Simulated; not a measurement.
# Geometry relaxation of ZnS (part 1 of 2)

- system: ZnS (P6₃mc, 4 atoms in the cell)
- method: DFT, PBE, PAW with the program's default frozen-core files, scalar-relativistic, no spin polarisation

Its volume is 0.64 times that of the source entry. It belongs to a series of runs on one base structure; here: shape and atoms relaxed at 0.64 of the volume. Figures and captions count atoms from 1; the log counts them from 0 in places.

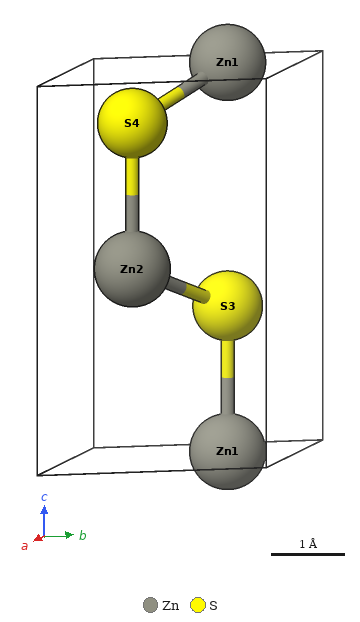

*The input geometry (ball-and-stick view of the cell of the calculation, seen slightly off an axis; atoms are numbered from 1 in the order of the input).*

**Summary**

- outcome: converged
- space group (tolerance 0.01 Å): P6₃mc (186)
- electrons treated: 36
- free energy: −8440.5271 eV
- Fermi energy: 13.834 eV
- pressure: 78.50 GPa
- final volume: 51.67 Å³
- largest force (length of the vector) at the end: 0.003 eV/Å
- final cell: a = 3.186 Å, b = 3.186 Å, c = 5.879 Å, α = 90.00°, β = 90.00°, γ = 120.00°
- hardware: 1 thread of Intel Xeon @ 2.90GHz (Ice Lake), 64 GiB of memory available, shared host
- wall time: 32 s
- peak memory: 0.42 GiB

**Remarks**

The cell is under a pressure of 78 GPa at this level, so it is not at its equilibrium volume.

**The input**
```yaml
crystal:
  lattice:
    - [3.313679415, 0.0, 0.0]
    - [-1.6568397075, 2.8697305534, 0.0]
    - [0.0, 0.0, 5.4339347028]
  atoms:
    - { symbol: Zn, position: [0.3333333333, 0.6666666667, 0.0007270294] }
    - { symbol: Zn, position: [0.6666666667, 0.3333333333, 0.5007270294] }
    - { symbol: S, position: [0.3333333333, 0.6666666667, 0.3752729706] }
    - { symbol: S, position: [0.6666666667, 0.3333333333, 0.8752729706] }
kpoints:
  mp_grid: { grid: [10, 10, 6] }
scf:
  occupations: { method: fermi_dirac, width: 0.05 }
hamiltonian:
  xc: pbe
  pseudopotentials: { kind: paw }
output:
  forces: true
  stress: true
relax:
  f_tol: 0.005
  max_steps: 30
  cell: { stress_tol: 0.29, fix: [volume] }
```

Launched with:
```bash
dft run input.yaml --threads 1 --pin off --max-ram 3072MiB --backend cpu --events-out ev --progress --plain --runs-dir out
```

**What the program printed**
```
Engine: dft, x86_64-unknown-linux-gnu
Pseudopotentials: kind: paw
Pseudopotential: Zn, paw, valence charge 12, recommended cutoff 420 eV (normal), Zn.paw
Pseudopotential: S, paw, valence charge 6, recommended cutoff 420 eV (normal), S.paw
Functional definition: PBE
  parameter kappa = 0.804
  parameter beta = 0.06672455060314922
  exchange = pbe_x(kappa = kappa, mu = beta*pi^2/3)
  correlation = pbe_c(beta = beta)
Crystal: 4 atoms, lattice volume = 51.673 Å³
Basis set: ecut = 420 eV, 1015 PW (Γ), exchange–correlation on 48×48×80 points (8 copies of the dense FFT grid, shifted against one another)
Bands: 22, of which v1, the nominal top of the filled ones, is band 18 counted from 1 (17 counted from 0)
Symmetry: 12 space group operations
Space group: P63mc (ITA 186), of the structure as read, at distance tolerance 3.7e-5 Å
k-points: 56 of 600 (time reversal used)
Non-local potential: Zn, projectors of the file, l = 0: 2, l = 1: 2, l = 2: 3, l = 3: 1
Non-local potential: S, projectors of the file, l = 0: 2, l = 1: 2, l = 2: 2
PAW form: soft (Blöchl's): semilocal exchange-correlation on the pseudo side does not see the compensation charge
PAW one-centre angular grid: Zn, 590 points (default); XC on 64 Gauss nodes
PAW one-centre angular grid: S, 110 points (default); XC on 64 Gauss nodes
Initial density: superposition of atomic densities (neutral atoms: chi_scale 0, normalization atom), corrected by the library's trained network
Initial wavefunctions: pseudopotential atomic-orbital guess
Functional: x = pbe(κ = 0.804, μ = 0.2195149727645171), c = pbe(β = 0.06672455060314922)
SCF iter   1: F=—  HF=-8440.446812 eV  |F-HF|=—  |Δ(HF+E_count)|=         —  Δρ=2.95e-3  dr2=3.28e-3  ethr=1.77e-3  ⟨swp⟩=5.9  Hψ=6348  notcnv=0
preconditioner: auto → Resta (q_TF=auto, 2.569 Å⁻¹)  ε∞=6.9  [insulator: Δε(μ)=2.519 eV  Ē_g=12.813 eV  σ=0.050 eV  W_gap=1.00  n_scr=22 (ndim 8)  ℏωp=31.0 eV  f_vac=0.000  D(μ)=0.00/eV (n_scr^D=0)  ε∞_Penn≈6.9]
SCF iter   2: F=—  HF=-8440.440587 eV  |F-HF|=—  |Δ(HF+E_count)|=   6.22e-3  Δρ=7.91e-4  dr2=1.99e-4  ethr=9.12e-6  ⟨swp⟩=2.0  Hψ=2809  notcnv=0
SCF iter   3: F=—  HF=-8440.440611 eV  |F-HF|=—  |Δ(HF+E_count)|=   2.43e-5  Δρ=7.50e-4  dr2=1.92e-4  ethr=5.54e-7  ⟨swp⟩=2.0  Hψ=2128  notcnv=0
SCF iter   4: F=—  HF=-8440.440881 eV  |F-HF|=—  |Δ(HF+E_count)|=   2.70e-4  Δρ=2.04e-4  dr2=1.01e-5  ethr=5.34e-7  ⟨swp⟩=2.0  Hψ=2042  notcnv=0
SCF iter   5: F=—  HF=-8440.440815 eV  |F-HF|=—  |Δ(HF+E_count)|=   6.57e-5  Δρ=9.01e-5  dr2=2.67e-6  ethr=2.80e-8  ⟨swp⟩=2.0  Hψ=1938  notcnv=0
SCF iter   6: F=—  HF=-8440.440819 eV  |F-HF|=—  |Δ(HF+E_count)|=   4.15e-6  Δρ=1.76e-5  dr2=1.25e-7  ethr=7.41e-9  ⟨swp⟩=2.0  Hψ=2157  notcnv=0
SCF iter   7: F=-8440.440820 eV  HF=-8440.440820 eV  |F-HF|=1.91e-8  |Δ(HF+E_count)|=   2.26e-7  Δρ=6.64e-6  dr2=1.58e-8  ethr=2.78e-10  ⟨swp⟩=4.1  Hψ=4486  notcnv=0
SCF 1 converged in 7 iterations: F = -8440.440820 eV  dr2 = 1.58e-8
  greatest PAW one-centre occupation: 0.981 electrons in one spin orbital (limit 2), on the Zn atom at site 1 (counted from 0), in its partial waves of l = 2
relax step   1: F+E_penalty+E_count = -8440.44081957 eV  Δ(F+E_penalty+E_count) = +0.000e0 eV  max|allowed force component| = 1.994e-1 eV/Å  Δτ_max = 0.0000 Å  P = +82.772 GPa  Ω = 51.673 Å³  fix = [volume]  reactions: volume +82.772 GPa  (7 SCF iters, dr2 threshold 1.00e-7 eV, accepted)
Basis set: ecut = 420 eV, 1027 PW (Γ), exchange–correlation on 48×48×80 points (8 copies of the dense FFT grid, shifted against one another)
Initial density: handed on by an earlier stage of this run
Initial wavefunctions: those handed on with the density
iter 1 solved again at ethr=1.50e-6 eV; its pass at ethr=3.10e-3 eV (dr2=5.42e-4 eV) is discarded
SCF iter   1: F=—  HF=-8440.458524 eV  |F-HF|=—  |Δ(HF+E_count)|=         —  Δρ=1.49e-3  dr2=5.43e-4  ethr=1.50e-6  ⟨swp⟩=2.2  Hψ=7935  notcnv=0
preconditioner: auto → Resta (q_TF=auto, 2.569 Å⁻¹)  ε∞=6.8  [insulator: Δε(μ)=2.369 eV  Ē_g=12.848 eV  σ=0.050 eV  W_gap=1.00  n_scr=22 (ndim 8)  ℏωp=31.0 eV  f_vac=0.001  D(μ)=0.00/eV (n_scr^D=0)  ε∞_Penn≈6.8]
SCF iter   2: F=—  HF=-8440.458442 eV  |F-HF|=—  |Δ(HF+E_count)|=   8.18e-5  Δρ=8.49e-4  dr2=1.95e-4  ethr=1.50e-6  ⟨swp⟩=1.0  Hψ=1232  notcnv=0
SCF iter   3: F=—  HF=-8440.458368 eV  |F-HF|=—  |Δ(HF+E_count)|=   7.44e-5  Δρ=1.38e-4  dr2=5.93e-6  ethr=5.41e-7  ⟨swp⟩=2.1  Hψ=2219  notcnv=0
SCF iter   4: F=—  HF=-8440.458366 eV  |F-HF|=—  |Δ(HF+E_count)|=   1.46e-6  Δρ=8.43e-5  dr2=1.97e-6  ethr=1.65e-8  ⟨swp⟩=2.0  Hψ=2132  notcnv=0
SCF iter   5: F=-8440.458365 eV  HF=-8440.458366 eV  |F-HF|=3.46e-7  |Δ(HF+E_count)|=   5.70e-7  Δρ=3.35e-5  dr2=3.76e-7  ethr=1.11e-9  ⟨swp⟩=3.3  Hψ=5453  notcnv=0
SCF 2 converged in 5 iterations: F = -8440.458365 eV  dr2 = 3.76e-7
relax step   2: F+E_penalty+E_count = -8440.45836535 eV  Δ(F+E_penalty+E_count) = -1.755e-2 eV  max|allowed force component| = 3.120e-1 eV/Å  Δτ_max = 0.0131 Å  P = +82.498 GPa  Ω = 51.673 Å³  energy of the carried Pulay correction = -8.397e-18 eV  fix = [volume]  reactions: volume +82.498 GPa  (5 SCF iters, dr2 threshold 4.00e-7 eV, accepted)
iter 1 solved again at ethr=2.87e-5 eV; its pass at ethr=3.10e-3 eV (dr2=1.03e-2 eV) is discarded
SCF iter   1: F=—  HF=-8440.518859 eV  |F-HF|=—  |Δ(HF+E_count)|=         —  Δρ=6.77e-3  dr2=1.05e-2  ethr=2.87e-5  ⟨swp⟩=2.0  Hψ=8580  notcnv=0
preconditioner: auto → Resta (q_TF=auto, 2.569 Å⁻¹)  ε∞=6.9  [insulator: Δε(μ)=1.612 eV  Ē_g=12.779 eV  σ=0.050 eV  W_gap=1.00  n_scr=22 (ndim 8)  ℏωp=31.0 eV  f_vac=0.000  D(μ)=0.00/eV (n_scr^D=0)  ε∞_Penn≈6.9]
SCF iter   2: F=—  HF=-8440.518209 eV  |F-HF|=—  |Δ(HF+E_count)|=   6.50e-4  Δρ=3.86e-3  dr2=3.87e-3  ethr=2.87e-5  ⟨swp⟩=1.0  Hψ=1232  notcnv=0
SCF iter   3: F=—  HF=-8440.517887 eV  |F-HF|=—  |Δ(HF+E_count)|=   3.22e-4  Δρ=4.38e-4  dr2=5.07e-5  ethr=1.08e-5  ⟨swp⟩=2.0  Hψ=2228  notcnv=0
SCF iter   4: F=—  HF=-8440.517908 eV  |F-HF|=—  |Δ(HF+E_count)|=   2.12e-5  Δρ=3.53e-4  dr2=3.95e-5  ethr=1.41e-7  ⟨swp⟩=2.5  Hψ=2481  notcnv=0
SCF iter   5: F=—  HF=-8440.517894 eV  |F-HF|=—  |Δ(HF+E_count)|=   1.35e-5  Δρ=7.47e-5  dr2=2.44e-6  ethr=1.10e-7  ⟨swp⟩=2.0  Hψ=2126  notcnv=0
SCF iter   6: F=-8440.517895 eV  HF=-8440.517894 eV  |F-HF|=2.23e-7  |Δ(HF+E_count)|=   3.77e-8  Δρ=2.40e-5  dr2=2.48e-7  ethr=1.11e-9  ⟨swp⟩=5.5  Hψ=5660  notcnv=0
SCF 3 converged in 6 iterations: F = -8440.517895 eV  dr2 = 2.48e-7
  greatest PAW one-centre occupation: 0.982 electrons in one spin orbital (limit 2), on the Zn atom at site 1 (counted from 0), in its partial waves of l = 2
relax step   3: F+E_penalty+E_count = -8440.51789460 eV  Δ(F+E_penalty+E_count) = -5.953e-2 eV  max|allowed force component| = 2.293e-1 eV/Å  Δτ_max = 0.0623 Å  P = +79.806 GPa  Ω = 51.673 Å³  energy of the carried Pulay correction = -8.397e-18 eV  fix = [volume]  reactions: volume +79.806 GPa  (6 SCF iters, dr2 threshold 4.00e-7 eV, accepted)
iter 1 solved again at ethr=9.95e-6 eV; its pass at ethr=3.10e-3 eV (dr2=3.58e-3 eV) is discarded
SCF iter   1: F=—  HF=-8440.521115 eV  |F-HF|=—  |Δ(HF+E_count)|=         —  Δρ=3.56e-3  dr2=3.19e-3  ethr=9.95e-6  ⟨swp⟩=2.7  Hψ=9083  notcnv=0
preconditioner: auto → Resta (q_TF=auto, 2.569 Å⁻¹)  ε∞=7.0  [insulator: Δε(μ)=1.226 eV  Ē_g=12.698 eV  σ=0.050 eV  W_gap=1.00  n_scr=22 (ndim 8)  ℏωp=31.0 eV  f_vac=0.000  D(μ)=0.00/eV (n_scr^D=0)  ε∞_Penn≈7.0]
SCF iter   2: F=—  HF=-8440.520738 eV  |F-HF|=—  |Δ(HF+E_count)|=   3.77e-4  Δρ=1.98e-3  dr2=1.13e-3  ethr=8.86e-6  ⟨swp⟩=1.0  Hψ=1232  notcnv=0
SCF iter   3: F=—  HF=-8440.520603 eV  |F-HF|=—  |Δ(HF+E_count)|=   1.35e-4  Δρ=5.41e-4  dr2=7.81e-5  ethr=3.15e-6  ⟨swp⟩=2.0  Hψ=2234  notcnv=0
SCF iter   4: F=—  HF=-8440.520739 eV  |F-HF|=—  |Δ(HF+E_count)|=   1.35e-4  Δρ=2.05e-4  dr2=1.36e-5  ethr=2.17e-7  ⟨swp⟩=3.0  Hψ=2858  notcnv=0
SCF iter   5: F=—  HF=-8440.520741 eV  |F-HF|=—  |Δ(HF+E_count)|=   2.53e-6  Δρ=4.48e-5  dr2=1.62e-6  ethr=3.77e-8  ⟨swp⟩=2.0  Hψ=2207  notcnv=0
SCF iter   6: F=-8440.520741 eV  HF=-8440.520741 eV  |F-HF|=6.46e-8  |Δ(HF+E_count)|=   2.15e-7  Δρ=1.72e-5  dr2=1.27e-7  ethr=1.11e-9  ⟨swp⟩=5.0  Hψ=5439  notcnv=0
SCF 4 converged in 6 iterations: F = -8440.520741 eV  dr2 = 1.27e-7
relax step   4: F+E_penalty+E_count = -8440.52074090 eV  Δ(F+E_penalty+E_count) = -2.846e-3 eV  max|allowed force component| = 3.109e-1 eV/Å  Δτ_max = 0.0255 Å  P = +77.573 GPa  Ω = 51.673 Å³  energy of the carried Pulay correction = +1.679e-17 eV  fix = [volume]  reactions: volume +77.573 GPa  (6 SCF iters, dr2 threshold 4.00e-7 eV, accepted)
Basis set: ecut = 420 eV, 1051 PW (Γ), exchange–correlation on 48×48×80 points (8 copies of the dense FFT grid, shifted against one another)
iter 1 solved again at ethr=1.92e-6 eV; its pass at ethr=3.10e-3 eV (dr2=6.90e-4 eV) is discarded
SCF iter   1: F=—  HF=-8440.525974 eV  |F-HF|=—  |Δ(HF+E_count)|=         —  Δρ=1.55e-3  dr2=7.32e-4  ethr=1.92e-6  ⟨swp⟩=2.0  Hψ=8365  notcnv=0
preconditioner: auto → Resta (q_TF=auto, 2.569 Å⁻¹)  ε∞=6.9  [insulator: Δε(μ)=1.367 eV  Ē_g=12.729 eV  σ=0.050 eV  W_gap=1.00  n_scr=22 (ndim 8)  ℏωp=31.0 eV  f_vac=0.000  D(μ)=0.00/eV (n_scr^D=0)  ε∞_Penn≈6.9]
SCF iter   2: F=—  HF=-8440.525868 eV  |F-HF|=—  |Δ(HF+E_count)|=   1.06e-4  Δρ=8.85e-4  dr2=2.60e-4  ethr=1.92e-6  ⟨swp⟩=1.0  Hψ=1232  notcnv=0
SCF iter   3: F=—  HF=-8440.525927 eV  |F-HF|=—  |Δ(HF+E_count)|=   5.93e-5  Δρ=1.66e-4  dr2=1.14e-5  ethr=7.21e-7  ⟨swp⟩=2.0  Hψ=2222  notcnv=0
SCF iter   4: F=—  HF=-8440.525925 eV  |F-HF|=—  |Δ(HF+E_count)|=   1.94e-6  Δρ=7.14e-5  dr2=1.66e-6  ethr=3.16e-8  ⟨swp⟩=2.0  Hψ=2217  notcnv=0
SCF iter   5: F=—  HF=-8440.525925 eV  |F-HF|=—  |Δ(HF+E_count)|=   7.48e-8  Δρ=5.12e-5  dr2=1.32e-6  ethr=1.11e-9  ⟨swp⟩=5.9  Hψ=6216  notcnv=0
SCF iter   6: F=-8440.525924 eV  HF=-8440.525924 eV  |F-HF|=9.44e-8  |Δ(HF+E_count)|=   5.77e-7  Δρ=1.58e-5  dr2=1.70e-7  ethr=1.11e-9  ⟨swp⟩=4.0  Hψ=6476  notcnv=0
SCF 5 converged in 6 iterations: F = -8440.525924 eV  dr2 = 1.70e-7
relax step   5: F+E_penalty+E_count = -8440.52592429 eV  Δ(F+E_penalty+E_count) = -5.183e-3 eV  max|allowed force component| = 3.757e-3 eV/Å  Δτ_max = 0.0124 Å  P = +78.462 GPa  Ω = 51.673 Å³  energy of the carried Pulay correction = +3.359e-17 eV  fix = [volume]  reactions: volume +78.462 GPa  (6 SCF iters, dr2 threshold 4.00e-7 eV, accepted)
Initial wavefunctions: pseudopotential atomic-orbital guess (no wavefunctions were taken with the density)
iter 1 solved again at ethr=2.57e-7 eV; its pass at ethr=3.10e-3 eV (dr2=9.26e-5 eV) is discarded
```
